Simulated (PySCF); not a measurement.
## Electronic structure of C5H15BO2Si in real space

```xyz
24

C     1.9763    0.8036    1.1109
C     2.4120   -0.2383    0.1314
O     3.4133   -0.8948    0.2313
C     1.5225   -0.3677   -1.1095
O     0.1579   -0.1112   -0.8251
C    -0.5879    0.0898   -2.0125
B    -0.5475   -1.3314    0.1841
C    -1.4062   -0.5715    1.3296
Si   -2.3001    1.0397    0.9127
H     1.0339    0.4955    1.5569
H     1.8026    1.7485    0.6011
H     2.7288    0.9263    1.8851
H     1.8847    0.3795   -1.8318
H     1.6579   -1.3648   -1.5466
H    -0.5073   -0.7709   -2.6832
H    -1.6261    0.2268   -1.7257
H    -0.2276    0.9875   -2.5242
H     0.4083   -1.9022    0.6009
H    -1.1991   -1.9785   -0.5691
H    -0.7879   -0.3767    2.2121
H    -2.1647   -1.2767    1.6787
H    -3.3537    0.8425   -0.0959
H    -1.3742    2.0580    0.3846
H    -2.9274    1.6066    2.1116
```

Geometry: GFN2-xTB.

Theory: PBE0/pcSseg-1, SCF density, gas phase, non-relativistic in PySCF 2.14.0.

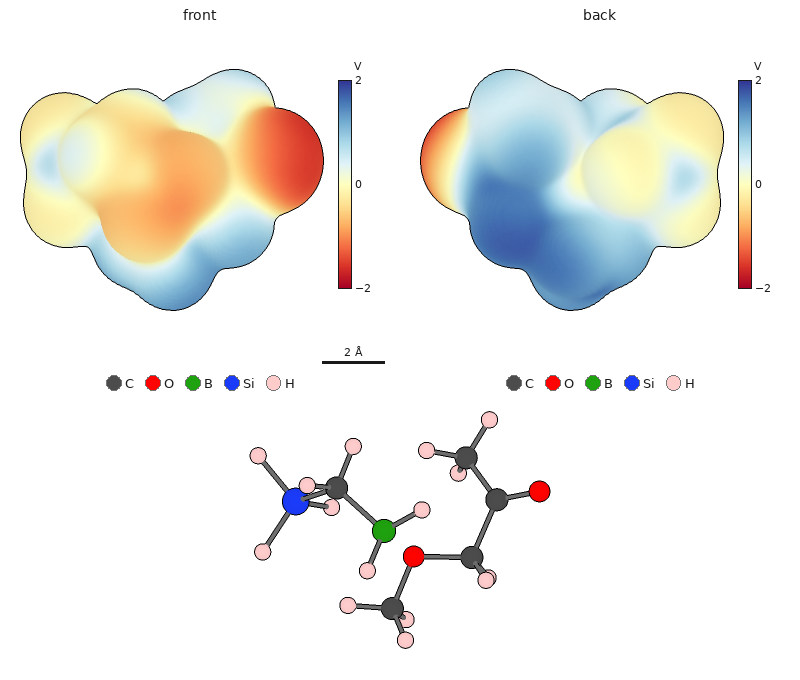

Figure 1. The electrostatic potential painted on the density surface at 0.002 e/bohr³, seen from the front and from behind; red is negative and blue positive. The bare structure is drawn below in the same view.

Which sites attract a positive test charge, and which a negative one?

A positive charge is drawn to the negative regions and a negative charge to the positive ones. The most negative region (about −1.5 V) lies over O3, the most positive (about +1.7 V) over H13 and H17. O3 is a likely acceptor of a hydrogen bond.

What dipole moment does the calculation give?

Its dipole moment is 4.05 D.

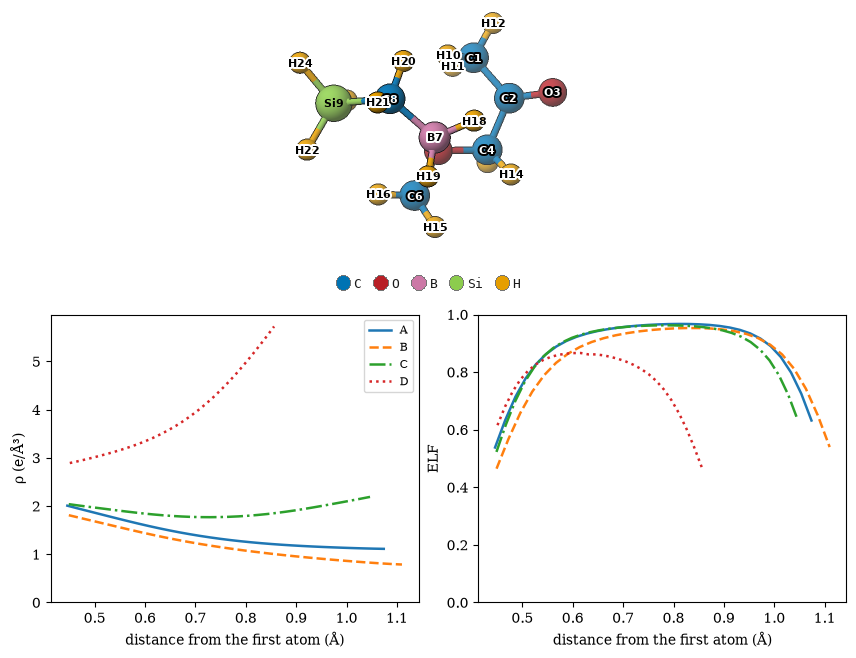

Figure 2. Electron density and ELF along straight lines between neighbouring atoms. The curves leave out the atomic cores. The structure is drawn too.

Which curve belongs to which contact (C–B, C–C, C–O and C–Si)? The first atom named is at distance zero.

Curve A: C–B (1.62 Å): ρ at the midpoint is about 1.2 e/Å³; the ELF peaks at about 0.95 between the atoms; localised, covalent bonding. Curve B: C–Si (1.89 Å): ρ at the midpoint is about 0.91 e/Å³; the ELF peaks at about 0.95 between the atoms, as expected for a shared electron pair. Curve C: C–C (1.49 Å): the density is about 1.8 e/Å³ at the midpoint; the ELF peaks at about 0.95 between the atoms, as expected for a shared electron pair. Curve D: C–O (1.20 Å): ρ is about 3.3 e/Å³ halfway; the ELF peaks at about 0.85 between the atoms (a short, multiple covalent bond).

The PBE0/pcSseg-1 NMR shielding run behind this (24 atoms in its input) needed 57 s (wall time) on one thread of Arm Neoverse V2, with a peak memory of 1.1 GiB. The host was shared with other jobs.
